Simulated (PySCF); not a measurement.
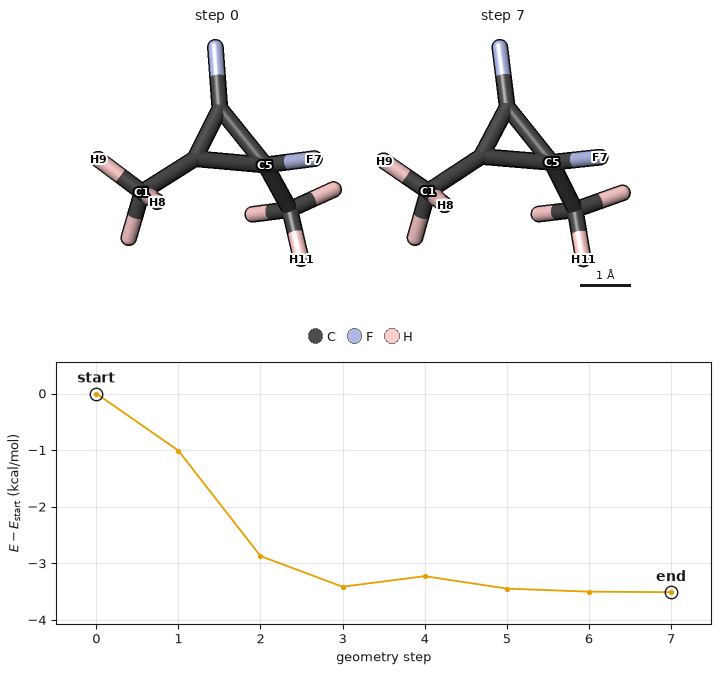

First and last geometry of a relaxation of C$_{5}$H$_{6}$F$_{2}$, with the history of the run. The picture is a stick view, seen from a free direction.

The start comes from GFN2-xTB. Its atoms were then displaced at random by about 0.01 Å.

All numbers below come from PBE0-D3(BJ)/def2-SVP geometry optimisation, gas phase in PySCF. 

> What do the curves and the structures tell?

It converged. The largest move after the best rigid fit is that of an H atom, 0.094 Å. Largest moves by element: H 0.094 Å, C 0.054 Å, F 0.042 Å. Among the contacts that change: C–H 1.065 → 1.100 Å, C–F 1.343 → 1.310 Å, C–C 1.479 → 1.446 Å, C–C 1.447 → 1.472 Å. Among the angles between lasting bonds that change: C–C–F 151.7° → 147.7°, F–C–C 142.8° → 146.0°, H–C–H 106.3° → 108.6°. The energy falls by 3.51 kcal/mol in 7 geometry steps.

| step | E − E(0), kcal/mol |
| --- | --- |
| 0 | 0.00 |
| 1 | -1.01 |
| 2 | -2.87 |
| 3 | -3.41 |
| 4 | -3.23 |
| 5 | -3.45 |
| 6 | -3.50 |
| 7 | -3.51 |

Time and hardware: the PBE0-D3(BJ)/def2-SVP geometry optimisation behind this (13 atoms in its input) needed 34 s (wall time) on one thread of Intel Xeon 6975P-C, with a peak memory of 0.55 GiB. The host was shared with other jobs, which can slow a run.
